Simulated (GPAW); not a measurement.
# Bands of SnO along high-symmetry lines

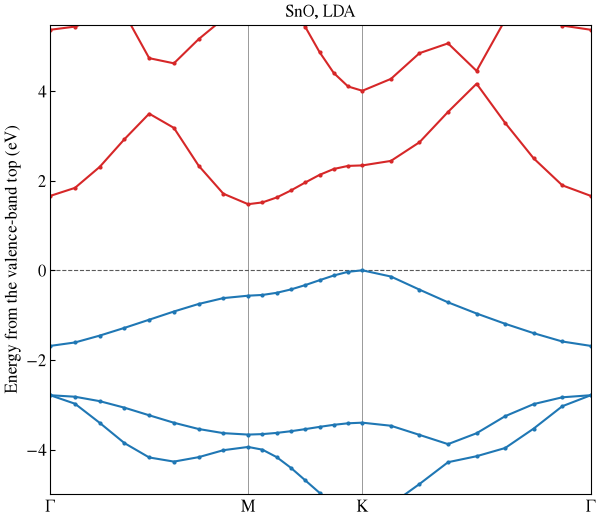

A single layer of SnO with a hexagonal cell, 1.0 Å from its lowest to its highest nuclei, a = 3.227 Å in the plane. The bands below were computed with LDA in GPAW (a plane-wave cutoff of 600 eV). Dots are the computed points. Zero is the top of the valence band.

On the lines shown, the highest filled state is at K, the lowest empty one at M. That makes an indirect gap of 1.48 eV. Vertical transitions start at 2.04 eV, at M. The uppermost valence band stands alone and spans 1.7 eV. Gaps from LDA tend to fall short of measured ones, often by a third or more. Spin–orbit coupling is left out.

```
point  highest filled (eV)  lowest empty (eV)  difference (eV)
    Γ                −1.69               1.66             3.35
    M                −0.57               1.48             2.04
    K                 0.00               2.34             2.34
```

Wall times in the study that this comes from, which may hold more runs than are used here (GPAW, LDA, SnO, 2 atoms, cutoff 600 eV), all on 4 MPI ranks of Arm Neoverse V1, shared host:

| run | k-mesh | wall time |
| --- | --- | --- |
| SCF | 12×12×1 | 7.9 s |
| bands | – | 8.6 s |

Each time is that of one step. Some steps read the files of earlier runs, which need not all be listed here.
